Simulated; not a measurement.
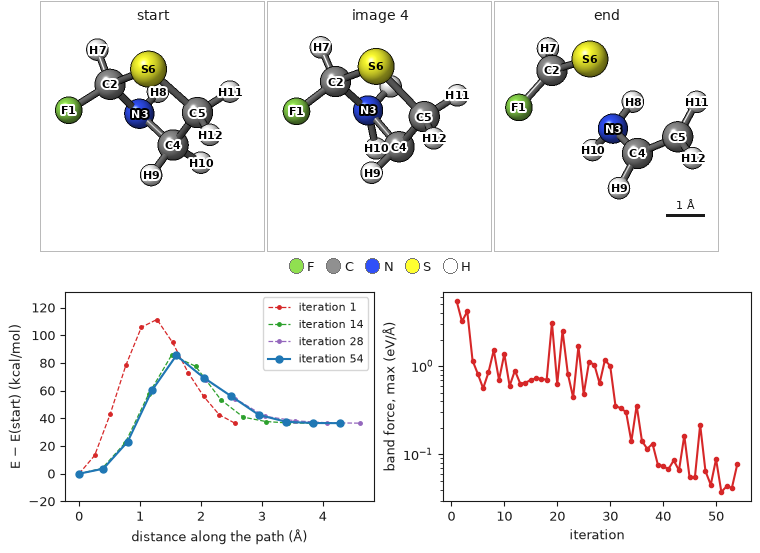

NEB run on C3H6FNS. Images are numbered from 0 (start) to 10 (end). The plot follows the band through its iterations. A ball-and-stick model, seen from a free direction.

Method: RKS PBE0-D4/def2-SVP. Settings: 9 movable images; climbing image; force threshold 0.03 eV/Å; iteration limit 54; starting path by straight interpolation.

Q: How did the profile develop, and is the result final?

A: The result isn't final. The band hadn't converged when the run stopped after 54 iterations. The largest component of the band force went from 5.4 to 0.077 eV/Å. The barrier read from it is provisional, though the highest image hardly moved in the last two iterations. The straight starting path can push atoms close together and costs iterations. The first iteration put the highest image at 111.4 kcal/mol. The highest point, image 4, lies 85.4 kcal/mol above the start and 48.9 kcal/mol above the end; the end is at +36.5 kcal/mol relative to the start.

Cost: 27 min on 2 threads of Arm Neoverse V1, on a shared host, peak memory 0.31 GiB.
